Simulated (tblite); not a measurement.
# CH₆BClSi: polarizability calculation

The run: polarizability calculation of CH₆BClSi, SMILES B[SiH](C)Cl. Method and program: GFN2-xTB, R-SCC (tblite 0.8.0).

The geometry comes from this level: GFN2-xTB.

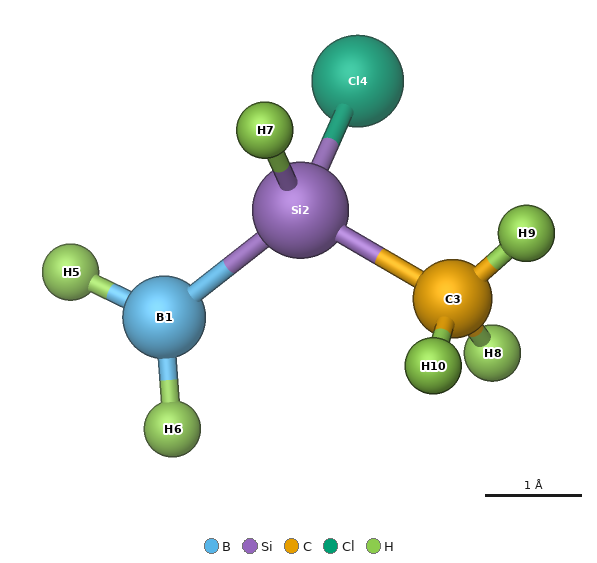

The structure (ball-and-stick view, seen at a tilt; atoms are numbered from 1 in the order of the input). Bond lengths as drawn: B–H 1.17 Å, B–Si 1.96 Å, Cl–Si 2.06 Å, C–H 1.09 Å, C–Si 1.91 Å and H–Si 1.48 Å.

**The input (calc.py)**
```python
import json
import numpy as np
from tblite.interface import Calculator
from tblite.library import ffi
from tblite.interface import symbols_to_numbers

symbols = list(map(str, np.loadtxt("input.xyz", skiprows=2, usecols=0, dtype=str, ndmin=1)))
numbers = np.array(symbols_to_numbers(symbols))
positions = np.loadtxt("input.xyz", skiprows=2, usecols=(1, 2, 3), ndmin=2) / 0.5291772

def dipole(field):
    calc = Calculator("GFN2-xTB", numbers, positions, charge=0, uhf=0)
    calc.set("verbosity", 0)
    calc.set("accuracy", 0.01)
    calc.add("electric-field", ffi.new("double[3]", list(field)))
    return calc.singlepoint()

F = 0.001  # field step, atomic units
result = dipole([0.0, 0.0, 0.0])
alpha = np.array([(dipole(F * v).get('dipole') - dipole(-F * v).get('dipole')) / (2 * F) for v in np.eye(3)])
print(f"E = {result.get('energy'):.8f} Eh")
print("polarizability tensor (bohr^3)")
for row in alpha:
    print("".join(f"{v:12.4f}" for v in row))
w = np.linalg.eigvalsh((alpha + alpha.T) / 2)
print("principal values", np.round(w, 3), " isotropic %.3f" % w.mean())
out = {k: np.asarray(result.get(k)).tolist() for k in ("energy", "gradient", "charges", "dipole", "orbital-energies", "orbital-occupations")}
out.update(symbols=symbols, positions=(positions * 0.529177210903).tolist(), alpha=alpha.tolist())
json.dump(out, open("results.json", "w"))
```

**File input.xyz**
```
10

B     -0.982470     1.518660    -0.480130
Si     0.109660    -0.103380    -0.645490
C      0.719590    -0.857720     0.999130
Cl    -1.033190    -1.570820    -1.528630
H     -1.481120     2.011250    -1.415470
H     -1.171160     2.036210     0.550620
H      1.303680     0.002080    -1.507130
H     -0.110590    -1.073690     1.667450
H      1.259150    -1.787890     0.842020
H      1.386440    -0.174710     1.517640
```

Machine: 1 thread of Intel Xeon @ 2.50GHz (Skylake/Cascade Lake), 189 GiB of memory available, shared host.

Run as:
```bash
python calc.py
```

**What the program printed**
```
E = -12.72411658 Eh
polarizability tensor (bohr^3)
     80.5744     20.1342     11.4263
     20.1352     92.0103     11.8883
     11.4268     11.8880     72.6037
principal values [ 63.87   67.567 113.751]  isotropic 81.729
```

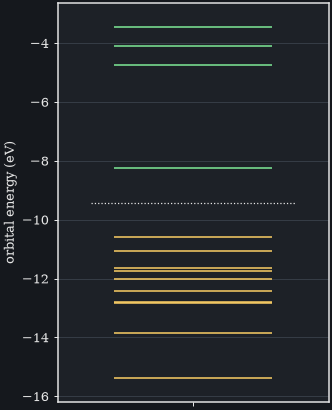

Orbital energies near the frontier; the dotted line parts filled from empty levels, and levels within 0.02 eV of each other stand side by side. Highest filled −10.58 eV, lowest empty −8.25 eV, 2.33 eV apart.

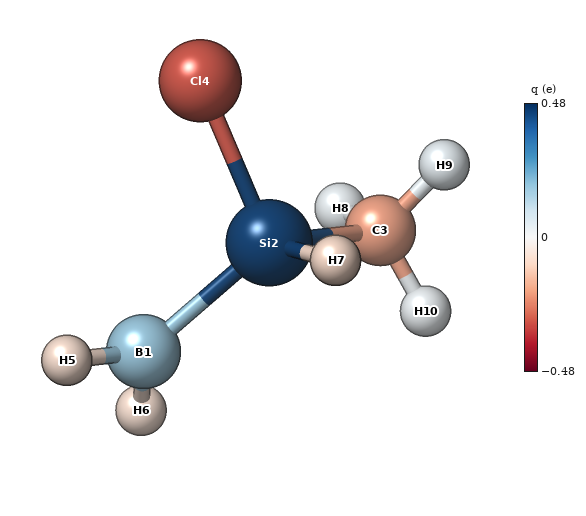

Mulliken charges, as the colour of each atom (ball-and-stick view, seen at a tilt; atoms are numbered from 1 in the order of the input). By element: B +0.18, Si +0.46, C −0.21, Cl −0.30 and H −0.08 to +0.04 e.

**Key numbers**

```json
{"quantity": "outcome", "value": "converged"}
{"quantity": "total energy", "value": "−12.724117 hartree"}
{"quantity": "basis functions", "value": "32"}
{"quantity": "largest force", "value": "0.009 eV/Å"}
{"quantity": "HOMO", "value": "−10.58 eV"}
{"quantity": "LUMO", "value": "−8.25 eV"}
{"quantity": "dipole moment", "value": "2.59 D"}
{"quantity": "wall time", "value": "0.51 s"}
{"quantity": "peak memory", "value": "0.067 GiB"}
```
